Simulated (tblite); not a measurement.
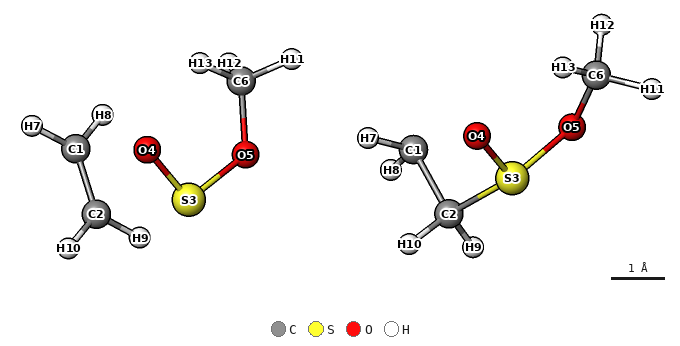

Two geometries of C$_{3}$H$_{7}$O$_{2}$S (multiplicity 2), drawn at one scale. One is the start of a relaxation, the other its converged end. A ball-and-stick model, seen from a free direction.

All numbers below come from GFN2-xTB geometry optimisation, gas phase in tblite. 

Which geometry has the lower energy?

Answer. The left one is the relaxed one. Over 126 geometry steps the energy falls by 1.838 eV. The atom that moves furthest after the best rigid fit is H8 (1.49 Å). Largest moves by element: H 1.49 Å, S 0.88 Å, O 0.83 Å, C 0.43 Å. Near-neighbour distances that change, for instance: C2–S3 1.807 → 2.790 Å, C1–S3 2.671 → 3.340 Å, C1–C2 1.539 → 1.322 Å, S3–O4 1.526 → 1.456 Å. Bonds break, among them: C2–S3 (1.81 → 2.79 Å). Among the angles between lasting bonds that change: C2–C1–H7 103.6° → 121.9°, C2–C1–H8 104.8° → 122.0°, C1–C2–H10 109.2° → 121.7°. Among other motions, groups turn about S3–O5 by about 35°.

Cost: the GFN2-xTB geometry optimisation behind this (13 atoms in its input) took 0.5 s on one thread of Arm Neoverse V2, with a peak memory of 0.17 GiB. The host was shared with other jobs, which can slow a run.
